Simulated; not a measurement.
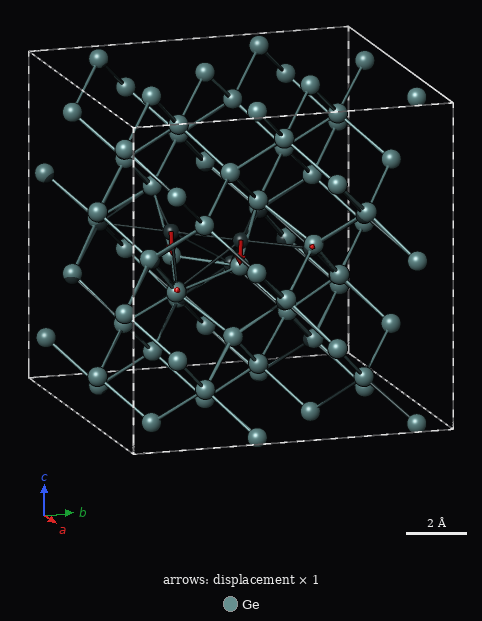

This is a relaxation of a defect cell of composition Ge₆₅ (cell charge −2). The starting structure is drawn faded, the final one solid; red arrows show the displacements, at their true length.

Style: ball-and-stick. Shown: the cell of the calculation (origin shifted), slightly off an axis.

Theory: DFT, PBEsol, PAW, plane waves. (plane-wave cutoff 420 eV; k-point mesh 1 × 1 × 1; mesh shifted by (0.25, 0.25, 0.25); no spin polarisation; atoms relaxed in a fixed cell; force threshold 0.03 eV/Å; at most 80 steps)

Describe the change and its energy.

Answer. Over 7 accepted moves (8 points after the start) the energy falls by 19.374 eV per cell of the calculation. The largest force component goes from 40 to 0.012 eV/Å. The line search rejected the trial step at point 7 of the run. The atom that moves furthest is a Ge atom (0.90 Å along −c). The cell stays as it was. Near-neighbour distances that change, for instance: Ge–Ge 1.575 → 2.472 Å, Ge–Ge 1.634 → 2.473 Å, Ge–Ge 2.653 → 3.004 Å, Ge–Ge 2.693 → 2.977 Å. Among the angles between lasting bonds that change: Ge–Ge–Ge 91.5° → 114.5°, Ge–Ge–Ge 132.2° → 110.4°, Ge–Ge–Ge 131.8° → 112.2°.

Limits of the set-up: the cell is charged, on a uniform background, and energies carry no finite-size correction.
